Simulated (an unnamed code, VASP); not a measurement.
## Cross-check of Si7Ge between VASP and the unnamed code

Aim: how closely do two programs agree when they are given the same cell, functional and k mesh? The cell is invented: As first built, before any earlier steps moved the atoms: ordered cell of the SiGe line on the Si structure. It may not be a known or stable phase. The cell comes out of the VASP series on this material, whose earlier steps may have relaxed, scaled or displaced it; both programs get it as it stands.

Calculated with the unnamed code; plane waves, with VASP 6.6.1 beside it; relaxation of cell and atoms at LDA and zone-centre phonons at LDA.

## (1) Set-up

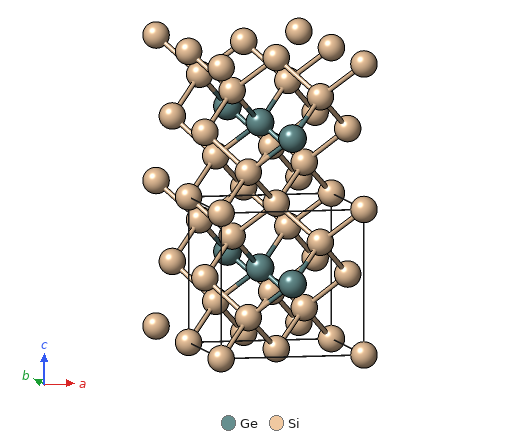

The cell as given, slightly off an axis (germanium teal, silicon light orange). 1×2×2 cells are drawn. Bonds to atoms that aren't drawn are left out. Some periodic images of atoms are drawn too.

## (2) the unnamed code: relaxation of cell and atoms, LDA

The unnamed code runs on its default PAW (the set named soft_2) files.

The relaxed volume is the usual yardstick between codes: its relative difference is about their pressure difference at one cell divided by the bulk modulus.

Input file input.yaml:

```yaml
crystal:
  lattice:
    - [5.4261796241, 0.0, 0.0]
    - [0.0, 5.4261796241, 0.0]
    - [0.0, 0.0, 5.4261796241]
  atoms:
    - { symbol: Ge, position: [0.5, 0.0, 0.5] }
    - { symbol: Si, position: [0.2475471977, 0.2524528023, 0.2475471977] }
    - { symbol: Si, position: [0.5, 0.5, 0.0] }
    - { symbol: Si, position: [0.2475471977, 0.7475471977, 0.7524528023] }
    - { symbol: Si, position: [0.0, 0.0, 0.0] }
    - { symbol: Si, position: [0.7524528023, 0.2524528023, 0.7524528023] }
    - { symbol: Si, position: [0.0, 0.5, 0.5] }
    - { symbol: Si, position: [0.7524528023, 0.7475471977, 0.2475471977] }
hamiltonian:
  xc: lda
  pseudopotentials: { kind: paw }
kpoints:
  mp_grid: { grid: [4, 4, 4] }
scf:
  occupations: { method: gaussian, width: 0.03 }
relax:
  f_tol: 0.01
  max_steps: 60
  cell: { stress_tol: 0.05 }
output:
  forces: true
  stress: true
  write_density: true
  write_potential: true
  elf: true
  volumetric_format: npy
```

The run is started by

```bash
$ dft run input.yaml --threads 4 --pin off --max-ram 9216MiB --backend cpu --events-out ev --progress --plain --runs-dir out
```

Numbers of over 12 decimals in the logs are rounded to 6 here.

The program printed:

```text
Engine: dft, aarch64-unknown-linux-gnu
Pseudopotentials: kind: paw
Pseudopotential: Ge, paw, valence charge 14, recommended cutoff 420 eV (normal), Ge.paw
Pseudopotential: Si, paw, valence charge 4, recommended cutoff 420 eV (normal), Si.paw
Functional definition: SPW92
  exchange = slater_x
  correlation = pw_c
Crystal: 8 atoms, lattice volume = 159.765 Å³
Basis set: ecut = 420 eV, 3119 PW (Γ)
Bands: 29, of which v1, the nominal top of the filled ones, is band 21 counted from 1 (20 counted from 0)
Symmetry: 24 space group operations
Space group: P-43m (ITA 215), of the structure as read, at distance tolerance 5.4e-5 Å
k-points: 10 of 64 (time reversal used)
Non-local potential: Ge, projectors of the file, l = 0: 2, l = 1: 2, l = 2: 3, l = 3: 1
Non-local potential: Si, projectors of the file, l = 0: 2, l = 1: 2, l = 2: 2
PAW form: soft (Blöchl's): semilocal exchange-correlation on the pseudo side does not see the compensation charge
PAW frozen core: Ge, regenerated for the run's functional, and the local potential with it (the file was generated under x = pbe(κ = 0.804, μ = 0.219515), c = pbe(β = 0.066725))
PAW frozen core: Si, regenerated for the run's functional, and the local potential with it (the file was generated under x = pbe(κ = 0.804, μ = 0.219515), c = pbe(β = 0.066725))
PAW one-centre angular grid: Ge, 590 points (default); XC on 64 Gauss nodes
PAW one-centre angular grid: Si, 110 points (default); XC on 64 Gauss nodes
Initial density: superposition of atomic densities (neutral atoms: chi_scale 0, normalization atom), corrected by the library's trained network
Initial wavefunctions: pseudopotential atomic-orbital guess
Functional: x = slater, c = lda
SCF iter   1: F=—  HF=-8476.212773 eV  |F-HF|=—  |Δ(HF+E_count)|=         —  Δρ=4.34e-3  dr2=2.21e-2  ethr=1.77e-3  ⟨swp⟩=7.4  Hψ=1474  notcnv=0
preconditioner: auto → Resta (q_TF=auto, 2.184 Å⁻¹)  ε∞=5.3  [insulator: Δε(μ)=0.275 eV  Ē_g=7.972 eV  σ=0.030 eV  W_gap=1.00  n_scr=26 (ndim 8)  ℏωp=16.6 eV  f_vac=0.000  D(μ)=0.00/eV (n_scr^D=0)  ε∞_Penn≈5.3]
SCF iter   2: F=—  HF=-8476.207930 eV  |F-HF|=—  |Δ(HF+E_count)|=   4.84e-3  Δρ=2.48e-3  dr2=6.36e-3  ethr=5.26e-5  ⟨swp⟩=1.8  Hψ=390  notcnv=0  defer=6
SCF iter   3: F=—  HF=-8476.206685 eV  |F-HF|=—  |Δ(HF+E_count)|=   1.24e-3  Δρ=5.57e-4  dr2=2.85e-4  ethr=1.52e-5  ⟨swp⟩=2.7  Hψ=471  notcnv=0  defer=6
SCF iter   4: F=—  HF=-8476.206329 eV  |F-HF|=—  |Δ(HF+E_count)|=   3.56e-4  Δρ=1.98e-4  dr2=4.23e-5  ethr=6.78e-7  ⟨swp⟩=2.0  Hψ=468  notcnv=0  defer=6
SCF iter   5: F=—  HF=-8476.206322 eV  |F-HF|=—  |Δ(HF+E_count)|=   6.63e-6  Δρ=7.50e-5  dr2=5.43e-6  ethr=1.01e-7  ⟨swp⟩=2.5  Hψ=396  notcnv=0  defer=6
SCF iter   6: F=—  HF=-8476.206318 eV  |F-HF|=—  |Δ(HF+E_count)|=   4.72e-6  Δρ=1.89e-5  dr2=4.67e-7  ethr=1.29e-8  ⟨swp⟩=2.2  Hψ=399  notcnv=0  defer=6
SCF iter   7: F=-8476.206317 eV  HF=-8476.206317 eV  |F-HF|=1.22e-8  |Δ(HF+E_count)|=   1.32e-7  Δρ=3.15e-6  dr2=1.06e-8  ethr=2.38e-10  ⟨swp⟩=8.0  Hψ=1762  notcnv=0
SCF 1 converged in 7 iterations: F = -8476.206317 eV  dr2 = 1.06e-8
  greatest PAW one-centre occupation: 0.998 electrons in one spin orbital (limit 2), on the Ge atom at site 0 (counted from 0), in its partial waves of l = 2
relax step   1: F+E_penalty+E_count = -8476.20631749 eV  Δ(F+E_penalty+E_count) = +0.000e0 eV  max|allowed force component| = 3.806e-3 eV/Å  Δτ_max = 0.0000 Å  P = -0.053 GPa  Ω = 159.765 Å³  (7 SCF iters, dr2 threshold 1.00e-7 eV, accepted)
[...]
relax step   2: F+E_penalty+E_count = -8476.20635634 eV  Δ(F+E_penalty+E_count) = -3.886e-5 eV  max|allowed force component| = 1.720e-4 eV/Å  Δτ_max = 0.0004 Å  P = -0.010 GPa  Ω = 159.693 Å³  energy of the carried Pulay correction = +1.932e-5 eV  (4 SCF iters, dr2 threshold 7.00e-9 eV, accepted)
[...]
relax step   3: F+E_penalty+E_count = -8476.20635634 eV  Δ(F+E_penalty+E_count) = -8.567e-10 eV  max|allowed force component| = 1.718e-4 eV/Å  Δτ_max = 0.0000 Å  P = -0.011 GPa  Ω = 159.693 Å³  stress off target by 1.05e-2 GPa  SCF on the basis re-selected at this cell (its energy is not comparable with the rows above)  (4 SCF iters)
basis re-selected at this cell: Δ(F+E_penalty+E_count) = -8.567e-10 eV, ΔP = -0.000 GPa vs the last step (what re-selecting the basis moved, of the pressure what is left beyond the Pulay correction that the steps carried, after the strain that the cell walked since its last selection, with what the two solves' SCF thresholds leave and, on support functions, any second-order correction that the steps lacked; it is no  [...]
SCF converged after 4 iterations
Free energy (F): -8476.206356 eV
Harris-Foulkes:  -8476.206356 eV  (|F-HF|=1.46e-11)
Internal energy: -8476.206356 eV  (E = F + TS)
E sigma→0 (E₀):  -8476.206356 eV
Fermi energy:    6.687599 eV
--- Per-component energies (eV) ---
  E_band       = -133.519765
  E_kinetic    = 397.662791
  E_local      = -3217.384282  (includes V_loc(G=0)·N_el)
  E_nonlocal   = 612.064157
  E_hartree    = 1404.683505
  E_xc         = -460.044156
  E_vxc        = -396.594224  (∫ρ·V_xc dr)
  E_paw        = -5345.168299  (= ΣΔE_a)
  E_vpaw       = -338.635365  (= ΣTr[D̂ρ^β])
  E_aug_tail   = 0.000380  (compensation charges beyond the density's cutoff)
  E_ewald      = -1870.519094
  E_core_change = 2.498641  (= ΣΔE_core)
  E_smearing   = -0.000000  (= −TS)
  E_closure    = -0.000000  (closes the sum)
  Σ components = -8476.206356   (vs F -8476.206356, Δ=0.00e0)
--- Forces (eV/Å), atoms counted from 1 ---
  atom   1  Ge     0.00000000     0.00000000    -0.00000000
  atom   2  Si    -0.00017178     0.00017178    -0.00017178
  atom   3  Si     0.00000000     0.00000000    -0.00000000
  atom   4  Si    -0.00017178    -0.00017178     0.00017178
  atom   5  Si     0.00000000     0.00000000    -0.00000000
  atom   6  Si     0.00017178     0.00017178     0.00017178
  atom   7  Si     0.00000000     0.00000000    -0.00000000
  atom   8  Si     0.00017178    -0.00017178    -0.00017178
  max |Σ_I F_I| component: 1.11e-16 eV/Å
--- Stress (GPa, compression-positive) ---
       -0.010538      -0.000000       0.000000
       -0.000000      -0.010538       0.000000
        0.000000       0.000000      -0.010538
  P = ⅓ Tr σ = -0.0105 GPa (-0.105 kbar)
--- Band table (eV; the first three rows and the last of 10) ---
  k-point 0: bands = [... 17 lower, 3.6506, 6.5572, 6.5572, 6.5572, 6.8143, 7.2042, 7.2042, 7.2042, ... 4 higher]
  k-point 1: bands = [... 17 lower, 3.8832, 5.1363, 5.7342, 5.7342, 7.0355, 7.9363, 8.3514, 8.4733, ... 4 higher]
  k-point 2: bands = [... 17 lower, 4.5657, 4.5657, 4.6748, 4.6748, 7.4904, 7.6602, 9.5739, 9.5916, ... 4 higher]
  k-point 9: bands = [... 17 lower, 5.2749, 5.4397, 5.4397, 5.4397, 7.5303, 8.0012, 8.0012, 8.0012, ... 4 higher]
--- Relaxed structure (2 steps of the walk, 2 accepted, 1 SCFs on fresh bases) ---
  F+E_penalty+E_count = -8476.20635634 eV   max|allowed force component| = 1.718e-4 eV/Å   (the final SCF, on the basis selected at the relaxed cell)
  cell:  # Å, volume = 159.6928 Å³
    - [5.425359, 0, 0]
    - [0, 5.425359, 0]
    - [0, 0, 5.425359]
  atoms:
    - { symbol: Ge, position: [0.5, 0, 0.5] }
    - { symbol: Si, position: [0.247591, 0.252409, 0.247591] }
    - { symbol: Si, position: [0.5, 0.5, 0] }
    - { symbol: Si, position: [0.247591, 0.747591, 0.752409] }
    - { symbol: Si, position: [0, 0, 0] }
    - { symbol: Si, position: [0.752409, 0.252409, 0.752409] }
    - { symbol: Si, position: [0, 0.5, 0.5] }
    - { symbol: Si, position: [0.752409, 0.747591, 0.247591] }
```

Elapsed: 2.7 s, on 4 threads of Arm Neoverse V2, shared host; peak memory 0.42 GiB.

## (3) VASP: relaxation of cell and atoms, LDA

The same cell, functional (in two slightly different forms), mesh and smearing now go to VASP, with its own data sets and cutoff.

Lines of VASP's logs that name or quote its potential files are left out.

Input file INCAR:

```
SYSTEM = Si7Ge
PREC = Accurate
ENCUT = 500
EDIFF = 1E-07
NELM = 100
ISMEAR = 0
SIGMA = 0.03
LREAL = .FALSE.
ALGO = Normal
GGA = CA
NBANDS = 29
LORBIT = 11
LWAVE = .FALSE.
LCHARG = .FALSE.
KPAR = 8
NCORE = 2
IBRION = 2
NSW = 50
ISIF = 3
EDIFFG = -0.003
```

Input file POSCAR:

```
Si7Ge
1.0
    5.4261796241      0.0000000000      0.0000000000
    0.0000000000      5.4261796241      0.0000000000
    0.0000000000      0.0000000000      5.4261796241
Ge Si
1 7
Direct
    0.5000000000      0.0000000000      0.5000000000
    0.2475471977      0.2524528023      0.2475471977
    0.5000000000      0.5000000000      0.0000000000
    0.2475471977      0.7475471977      0.7524528023
    0.0000000000      0.0000000000      0.0000000000
    0.7524528023      0.2524528023      0.7524528023
    0.0000000000      0.5000000000      0.5000000000
    0.7524528023      0.7475471977      0.2475471977
```

Input file KPOINTS:

```
Automatic mesh
0
Gamma
4 4 4
0 0 0
```

PAW data sets: Ge_d and Si (LDA family, release 64).

The run is started by

```bash
$ mpirun -np 16 vasp_std
```

The program printed:

```text
[banner, memory and clock lines left out]
running   16 mpi-ranks, on    1 nodes
 distrk:  each k-point on    2 cores,    8 groups
 distr:  one band on    2 cores,    1 groups

 POSCAR found type information on POSCAR GeSi
 POSCAR found :  2 types and       8 ions
 LDA part: xc-table for (Slater(with rela. corr.)+CA(PZ))
 , standard interpolation
 POSCAR, INCAR and KPOINTS ok, starting setup
 FFT: planning ... GRIDC
 FFT: planning ... GRID_SOFT
 FFT: planning ... GRID
 WAVECAR not read
 entering main loop
       N       E                     dE             d eps       ncg     rms          rms(c)
DAV:   1     0.231765779569E+03    0.23177E+03   -0.17197E+04   721   0.183E+03
DAV:   2    -0.131248552519E+02   -0.24489E+03   -0.23186E+03   638   0.453E+02
DAV:   3    -0.463109178339E+02   -0.33186E+02   -0.32503E+02   677   0.108E+02
DAV:   4    -0.478769980100E+02   -0.15661E+01   -0.15620E+01   774   0.265E+01
DAV:   5    -0.479126375442E+02   -0.35640E-01   -0.35625E-01   777   0.404E+00    0.984E+00
DAV:   6    -0.471912965298E+02    0.72134E+00   -0.38202E-01   673   0.262E+00    0.588E+00
DAV:   7    -0.468632986199E+02    0.32800E+00   -0.71250E-01   656   0.328E+00    0.438E-01
DAV:   8    -0.468642163096E+02   -0.91769E-03   -0.51429E-02   731   0.164E+00    0.178E-01
DAV:   9    -0.468644163499E+02   -0.20004E-03   -0.23652E-03   761   0.320E-01    0.113E-01
DAV:  10    -0.468644534601E+02   -0.37110E-04   -0.34364E-04   697   0.856E-02    0.471E-02
DAV:  11    -0.468644500535E+02    0.34066E-05   -0.27257E-05   751   0.303E-02    0.808E-03
DAV:  12    -0.468644480672E+02    0.19863E-05   -0.52789E-06   697   0.115E-02    0.364E-03
DAV:  13    -0.468644480871E+02   -0.19874E-07   -0.39709E-07   728   0.374E-03
   1 F= -.46864448E+02 E0= -.46864448E+02  d E =-.468644E+02
 curvature:   0.00 expect dE= 0.000E+00 dE for cont linesearch  0.000E+00
 trial: gam= 0.00000 g(F)=  0.475E-06 g(S)=  0.729E-06 ort = 0.000E+00 (trialstep = 0.100E+01)
 search vector abs. value=  0.120E-05
 reached required accuracy - stopping structural energy minimisation
```

From OUTCAR (step 3):

```text
ion  position               nearest neighbor table
   1  0.500  0.000  0.500-   2 2.37   4 2.37   6 2.37   8 2.37
   2  0.248  0.252  0.248-   3 2.34   5 2.34   7 2.34   1 2.37
   3  0.500  0.500  0.000-   2 2.34   4 2.34   6 2.34   8 2.34
   4  0.248  0.748  0.752-   3 2.34   5 2.34   7 2.34   1 2.37
   5  0.000  0.000  0.000-   2 2.34   4 2.34   6 2.34   8 2.34
   6  0.752  0.252  0.752-   3 2.34   5 2.34   7 2.34   1 2.37
   7  0.000  0.500  0.500-   2 2.34   4 2.34   6 2.34   8 2.34
   8  0.752  0.748  0.248-   3 2.34   5 2.34   7 2.34   1 2.37

  LATTYP: Found a simple cubic cell.
 ALAT       =     5.4261796241

 Subroutine GETGRP returns: Found 24 space group operations
 (whereof  8 operations were pure point group operations)

The static configuration has the point symmetry D_2d.
 The point group associated with its full space group is T_d .

 Found     10 irreducible k-points:

   k-points           NKPTS =     10   k-points in BZ     NKDIM =     10   number of bands    NBANDS=     29

   dimension x,y,z NGX =    40 NGY =   40 NGZ =   40
   dimension x,y,z NGXF=    80 NGYF=   80 NGZF=   80

   ENCUT  =  500.0 eV  36.75 Ry    6.06 a.u.   9.89  9.89  9.89*2*pi/ulx,y,z

   NELECT =      42.0000    total number of electrons

 k-points in reciprocal lattice and weights: Automatic mesh
   0.00000000  0.00000000  0.00000000       0.016
   0.25000000  0.00000000  0.00000000       0.094
   0.50000000  0.00000000  0.00000000       0.047
   0.25000000  0.25000000  0.00000000       0.188
   0.50000000  0.25000000  0.00000000       0.188
   0.50000000  0.50000000  0.00000000       0.047
   0.25000000  0.25000000  0.25000000       0.125
   0.50000000  0.25000000  0.25000000       0.188
   0.50000000  0.50000000  0.25000000       0.094
   0.50000000  0.50000000  0.50000000       0.016

 average (electrostatic) potential at core
       1 -73.7940       2 -84.9535       3 -84.8953       4 -84.9535       5 -84.8953
       6 -84.9535       7 -84.8953       8 -84.9535

 E-fermi :   5.9368

 k-point     1 :       0.0000    0.0000    0.0000
  band No.  band energies     occupation
    ...
     17       2.8991      2.00000
     18       2.8991      2.00000
     19       5.8053      2.00000
     20       5.8053      2.00000
     21       5.8053      2.00000
     22       6.0617      0.00000
     23       6.4515      0.00000
     24       6.4515      0.00000
     25       6.4515      0.00000
     26       6.5104      0.00000
    ...

 k-point     2 :       0.2500    0.0000    0.0000
  band No.  band energies     occupation
    ...
     17       3.1317      2.00000
     18       3.1317      2.00000
     19       4.3912      2.00000
     20       4.9824      2.00000
     21       4.9824      2.00000
     22       6.2835      0.00000
     23       7.1826      0.00000
     24       7.5993      0.00000
     25       7.7204      0.00000
     26       7.7204      0.00000
    ...

 k-point     3 :       0.5000    0.0000    0.0000
  band No.  band energies     occupation
    ...
     17       2.2895      2.00000
     18       3.8135      2.00000
     19       3.8135      2.00000
     20       3.9235      2.00000
     21       3.9235      2.00000
     22       6.7383      0.00000
     23       6.9081      0.00000
     24       8.8214      0.00000
     25       8.8404      0.00000
     26       9.9570      0.00000
    ...

  Total       -0.0063475     -0.0063475     -0.0063475      0.0000000      0.0000000     -0.0000000
  in kB       -0.0636546     -0.0636546     -0.0636546      0.0000000      0.0000000     -0.0000000
  external PRESSURE =      -0.0636546 kB  Pullay stress =       0.0000000 kB

  energy-cutoff  :      500.00
  volume of cell :      159.77
      direct lattice vectors                 reciprocal lattice vectors
     5.426179624  0.000000000  0.000000000     0.184291724  0.000000000  0.000000000
     0.000000000  5.426179624  0.000000000     0.000000000  0.184291724  0.000000000
     0.000000000  0.000000000  5.426179624     0.000000000  0.000000000  0.184291724

 POSITION                                       TOTAL-FORCE (eV/Angst)
 -----------------------------------------------------------------------------------
      2.71309      0.00000      2.71309        -0.000000     -0.000000      0.000000
      1.34324      1.36985      1.34324         0.000906     -0.000906      0.000906
      2.71309      2.71309      0.00000        -0.000000      0.000000     -0.000000
      1.34324      4.05633      4.08294         0.000906      0.000906     -0.000906
      0.00000      0.00000      0.00000        -0.000000      0.000000     -0.000000
      4.08294      1.36985      4.08294        -0.000906     -0.000906     -0.000906
      0.00000      2.71309      2.71309        -0.000000      0.000000     -0.000000
      4.08294      4.05633      1.34324        -0.000906      0.000906      0.000906
 -----------------------------------------------------------------------------------
    total drift:                               -0.000000     -0.000000     -0.000000

  FREE ENERGIE OF THE ION-ELECTRON SYSTEM (eV)
  ---------------------------------------------------
  free  energy   TOTEN  =       -46.8644480871 eV

  energy  without entropy=      -46.8644480871  energy(sigma->0) =      -46.86444809

 reached required accuracy - stopping structural energy minimisation

 total charge
# of ion       s       p       d       tot
------------------------------------------
    1        1.121   1.394  10.032  12.547
    2        0.760   0.946   0.000   1.706
    3        0.758   0.956   0.000   1.714
    4        0.760   0.946   0.000   1.706
    5        0.758   0.956   0.000   1.714
    6        0.760   0.946   0.000   1.706
    7        0.758   0.956   0.000   1.714
    8        0.760   0.946   0.000   1.706
--------------------------------------------------
tot          6.435   8.045  10.032  24.511

[... 3 further parts left out ...]
```

CONTCAR:

```
Si7Ge
   1.00000000000000
     5.4261796241000004    0.0000000000000000    0.0000000000000000
     0.0000000000000000    5.4261796241000004    0.0000000000000000
     0.0000000000000000    0.0000000000000000    5.4261796241000004
  Ge              Si
     1     7
Direct
     0.5000000000000000    0.0000000000000000    0.5000000000000000
     0.2475471977000012    0.2524528022999988    0.2475471977000012
     0.5000000000000000    0.5000000000000000    0.0000000000000000
     0.2475471977000012    0.7475471977000012    0.7524528022999988
     0.0000000000000000    0.0000000000000000    0.0000000000000000
     0.7524528022999988    0.2524528022999988    0.7524528022999988
     0.0000000000000000    0.5000000000000000    0.5000000000000000
     0.7524528022999988    0.7475471977000012    0.2475471977000012
```

## (4) Side by side

Known differences besides the PAW data sets themselves: the two LDA forms differ slightly; both relaxations stop at a tolerance, which leaves soft axes loose, and VASP keeps its plane-wave basis; the cutoff is 420 eV in the unnamed code and 500 eV in VASP; the unnamed code makes its cores anew for this functional, VASP keeps those of its LDA data sets; the unnamed code adds a Pulay correction to the stress that steers its cell, VASP none. Total energies have different zeros and are not compared.

The two programs side by side:

```csv
quantity,unnamed code,VASP,difference
volume (Å³),159.69,159.77,-0.05 %
"edge a after relaxation, in the typed setting (Å)",5.425,5.426,-0.01 %
```

The walks stopped with -0.01 GPa left in the unnamed code and -0.01 GPa in VASP; each walk ends within a tolerance, so the volume difference is uncertain by about these residues over the bulk modulus, most in soft cells.

(Continued in part 2 of 2.)

[Lines on the potential files, build, host, timing and source positions are cut from VASP's logs without a mark.]

[Logs are printed without paths, hosts, clocks, repeated set-up lines and the standing remarks that a program may print on its own settings, such as how far it seeks lower states.]

[Hosts, paths, dates, database ids (printed as entryN), source tags and the programs' standing remarks are cut or masked in the printed files.]
